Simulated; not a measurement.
# Calculations on CH$_{6}$Sn

Part 1: Relaxation

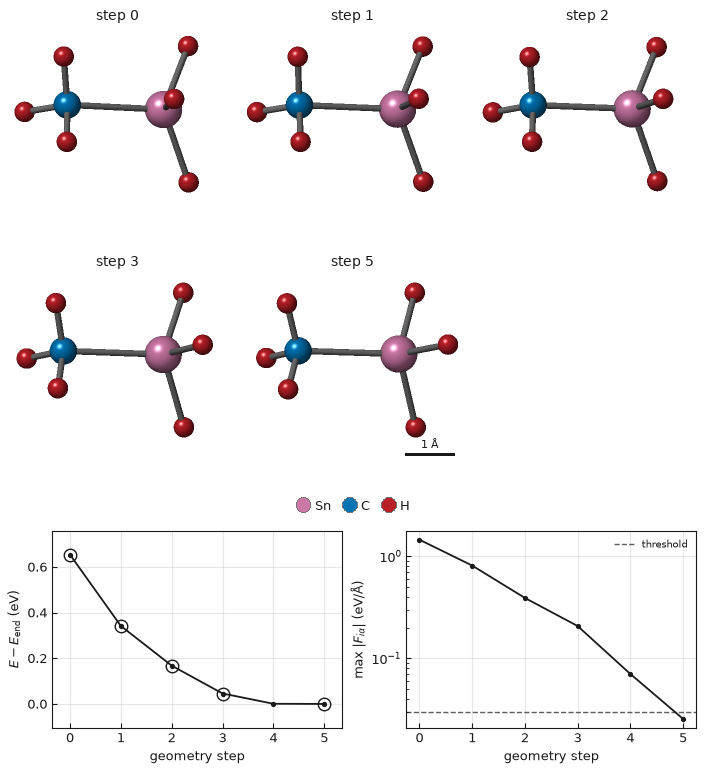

Frames of a relaxation of CH6Sn, marked on the history of the run. The picture is a ball-and-stick view, seen at a tilt.

The run was meant to prepare an end point of a later path (reaction) calculation, from a guessed geometry; whether the relaxed structure still is that end point isn't judged here.

These are results of RKS CAM-B3LYP-D4/def2-SVP, not measurements.

The input:
```yaml
crystal:
  periodic: [false, false, false]
  atoms:
    - { symbol: Sn, position_ang: [0.231026, 0.001346, 0.041813] }
    - { symbol: C, position_ang: [1.056333, -0.019575, 2.012054] }
    - { symbol: H, position_ang: [0.4069, -0.155161, 2.88894] }
    - { symbol: H, position_ang: [1.800619, -0.826943, 1.98885] }
    - { symbol: H, position_ang: [1.590249, 0.936658, 2.114232] }
    - { symbol: H, position_ang: [1.930311, 0.119976, -0.182925] }
    - { symbol: H, position_ang: [-0.664008, 1.376842, -0.407794] }
    - { symbol: H, position_ang: [-0.493029, -1.433143, -0.516871] }
basis:
  gaussian: { orbitals: def2-SVP }
hamiltonian:
  xc: cam_b3lyp
  dispersion: d4
relax:
  f_tol: 0.03
  max_steps: 50
```

Launched with:
```bash
dft run input.yaml --threads 2 --pin off --max-ram 3072MiB --backend cpu --events-out ev --progress --plain --runs-dir out
```

What happens along the run?

After 5 geometry steps the energy has fallen by 0.654 eV. Largest force component: 1.5 eV/Å at the start, 0.026 eV/Å at the end. The largest move after the best rigid fit is that of H6, 0.81 Å. Largest moves by element: H 0.81 Å, Sn 0.22 Å, C 0.09 Å. Near-neighbour distances that change, for instance: Sn1–C2 2.136 → 2.151 Å, Sn1–H7 1.702 → 1.712 Å, Sn1–H6 1.718 → 1.712 Å. Bond angles that change, for instance: C2–Sn1–H6 74.9° → 109.9°, Sn1–C2–H3 120.6° → 110.2°, C2–Sn1–H7 117.1° → 110.1°. Cost: 6.7 s on 2 threads of Intel(R) Xeon(R) 6975P-C (Granite Rapids), on a shared host, peak memory 0.18 GiB. From step 0 to 1: H6 moves most (0.20 Å), energy −0.312 eV. From step 1 to 2: H6 moves most (0.20 Å), energy −0.174 eV. From step 2 to 3: H6 moves most (0.20 Å), energy −0.122 eV. From step 3 to 5: H6 moves most (0.22 Å), energy −0.046 eV.

| step | E − E(0), eV | largest force component, eV/Å |
| --- | --- | --- |
| 0 | 0.0000 | 1.4532 |
| 1 | -0.3122 | 0.8114 |
| 2 | -0.4861 | 0.3912 |
| 3 | -0.6079 | 0.2077 |
| 4 | -0.6529 | 0.0705 |
| 5 | -0.6536 | 0.0256 |

Part 2: Relaxation

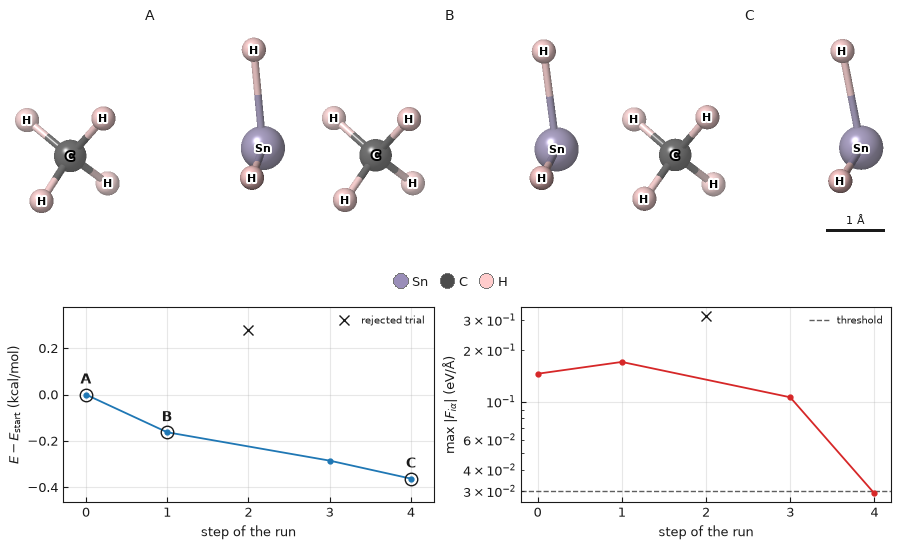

Frames of a relaxation of CH6Sn, marked on the history of the run. Style: ball-and-stick. Shown from a free direction.

The run was meant to prepare an end point of a later path (reaction) calculation, from a guessed geometry; whether the relaxed structure still is that end point isn't judged here.

Method: RKS CAM-B3LYP-D4/def2-SVP. (no spin polarisation; force threshold 0.03 eV/Å; at most 50 steps)

Question: Describe the path.

Answer: The largest move after the best rigid fit is that of an H atom, 0.24 Å. Largest moves by element: H 0.24 Å, C 0.10 Å, Sn 0.07 Å. Near-neighbour distances that change, for instance: C–Sn 3.350 → 3.228 Å. Over 3 accepted moves (4 points after the start) the energy falls by 0.36 kcal/mol. The largest force component goes from 0.15 to 0.029 eV/Å. The line search rejected the trial step at point 2 of the run, counted from 0. From step 0 to 1: an H atom moves most (0.19 Å), energy −0.16 kcal/mol. From step 1 to 4: the Sn atom moves most (0.08 Å), energy −0.20 kcal/mol.

Limits of the set-up: the start holds two separate molecules, 2.8 Å apart at their closest, whose relative position is a soft coordinate.

Part 3: Path

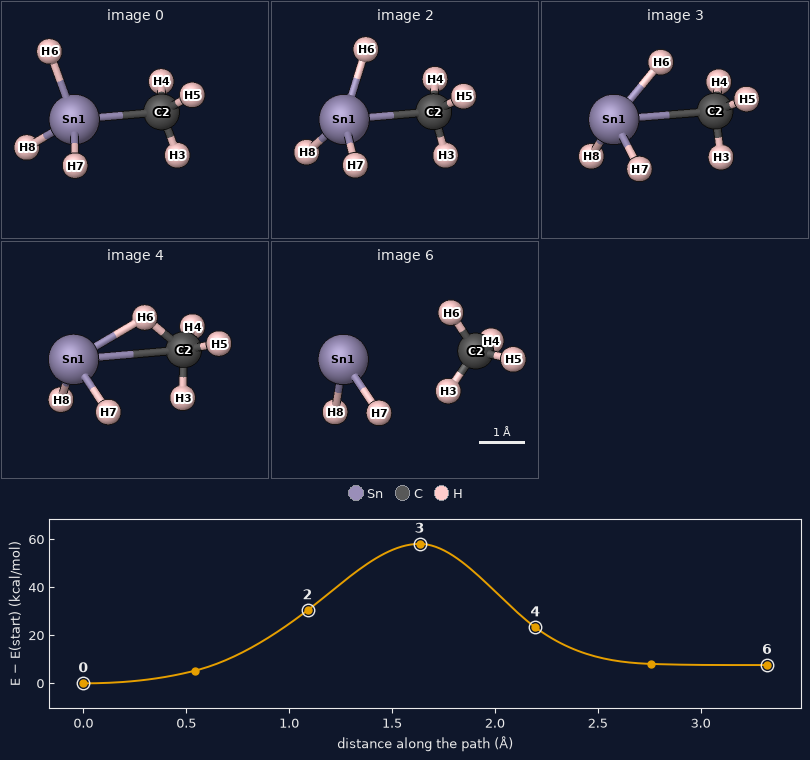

A nudged-elastic-band calculation for CH$_{6}$Sn. Images are numbered from 0 (start) to 6 (end). Style: ball-and-stick. Shown at a tilt.

These are results of RKS CAM-B3LYP-D4/def2-SVP, not measurements. Run with 5 movable images; climbing image; force threshold 0.05 eV/Å; iteration limit 60; starting path through a guess of the saddle point.

**Read off the barrier and say what moves.**

Breaking: Sn1–C2 (2.15 → 2.48 at the top → 3.23 Å), Sn1–H6 (1.71 → 1.70 at the top → 2.77 Å). Forming: C2–H6 (3.17 → 1.77 at the top → 1.10 Å). The highest point, image 3, lies 58.1 kcal/mol above the start and 50.5 kcal/mol above the end; the end is at +7.6 kcal/mol relative to the start. The band converged in 18 iterations. The largest component of the band force went from 3.4 to 0.033 eV/Å. The climbing image converged on the top of the path. Its vibrational analysis gives one imaginary mode (1234i cm⁻¹), as a transition state must have.

The run took 85 s on 2 threads of Intel(R) Xeon(R) 6975P-C (Granite Rapids), on a shared host, peak memory 0.19 GiB.
